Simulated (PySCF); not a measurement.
# AlBHN (SMILES B=[N][Al]): what the fields show

```tsv
atom	x (Å)	y (Å)	z (Å)
Al	-0.3565	-1.6091	2.3882
B	-1.0781	-1.2714	-0.5812
N	-0.7816	-1.4110	0.6395
H	-1.3560	-1.1405	-1.7252
```

Geometry: PBE0-D4/def2-SVP.

These are results of Gaussian-basis quantum chemistry of an isolated molecule with PySCF, energy and nuclear gradient, functional PBE0 in PySCF 2.14.0, not measurements.

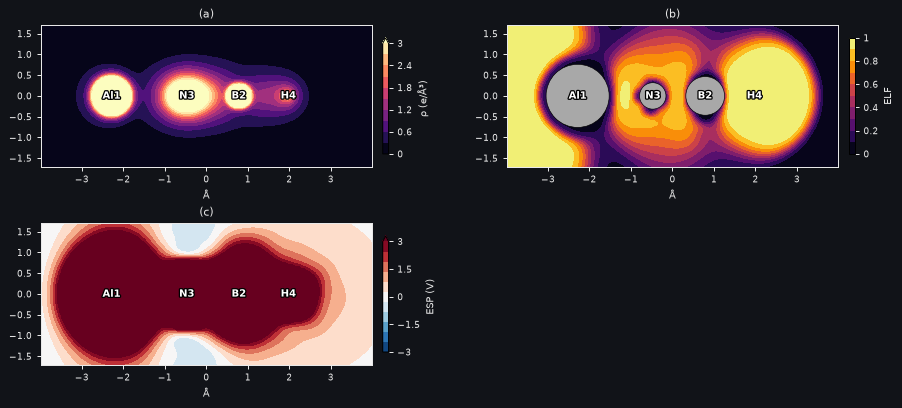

Figure 1. (a) total electron density; (b) ELF; (c) molecular electrostatic potential on a plane that holds the molecular axis. Grey discs cover the atomic cores in the ELF map.

> What do the fields say about this system?

Atoms in the plane: Al, B, N and H.
B–N (1.26 Å): ρ at the midpoint is about 2.6 e/Å³; the ELF peaks at about 0.90 between the atoms (a short, strongly polar bond).
Al–N (1.81 Å): ρ is about 0.78 e/Å³ halfway; the ELF peaks at about 0.90 between the atoms, as expected for a polar covalent bond.
B–H (1.18 Å): ρ at the midpoint is about 1.3 e/Å³; the ELF climbs to about 1 towards the hydrogen, as it does in any bond to H: a covalent bond by its length.
The ELF also peaks beside N3, away from the bonds: lone-pair regions.
In this plane, outside the dense part of the molecule, the potential is most negative (−0.8 V) near N3.

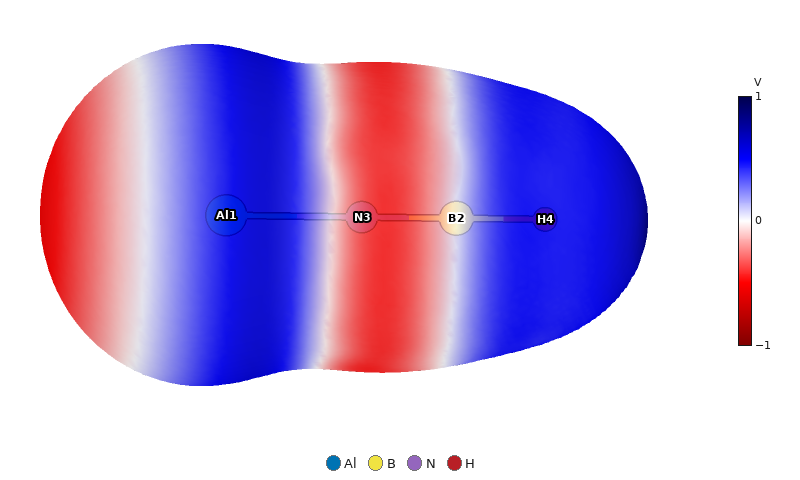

Figure 2. The molecular electrostatic potential painted on the density surface at 0.001 e/bohr³, seen across its widest extent; red is negative and blue positive.

> Which sites attract a positive test charge, and which a negative one?

A positive charge is drawn to the negative regions and a negative charge to the positive ones. The most negative region (about −0.5 V) lies over Al1, the most positive (about +0.8 V) over H4.

> How polar is the molecule by this calculation?

Its dipole moment is 1.40 D.

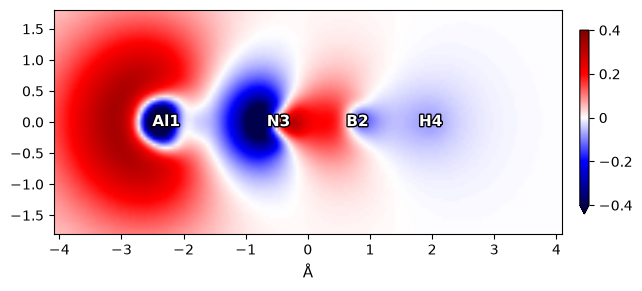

Figure 3. The HOMO on a plane that holds the molecular axis (values in Å⁻³ᐟ²; the overall sign is arbitrary).

> Describe this orbital and give its energy.

It lies mainly on Al1 (about 90 %) and N3 (about 10 %); it is of σ type. Its energy is −6.37 eV.

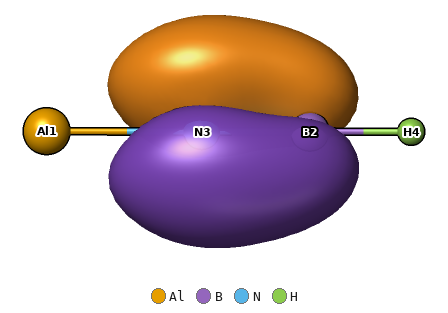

Figure 4. The HOMO−1 at ±0.15 Å⁻³ᐟ² (orange and purple are the two phases), seen from one side.

> What is the character of this orbital?

By Hirshfeld shares it lies mainly on N3 (about 60 %) and B2 (about 25 %); π-bonding across N3–B2. It is one of a degenerate set, so its orientation is arbitrary. Its energy is −8.56 eV.

Run time: the PySCF run behind this (4 atoms in its input) needed 4.8 s of wall time on 2 threads of Intel Xeon 6975P-C (Granite Rapids). The host was shared, so the time is rough.
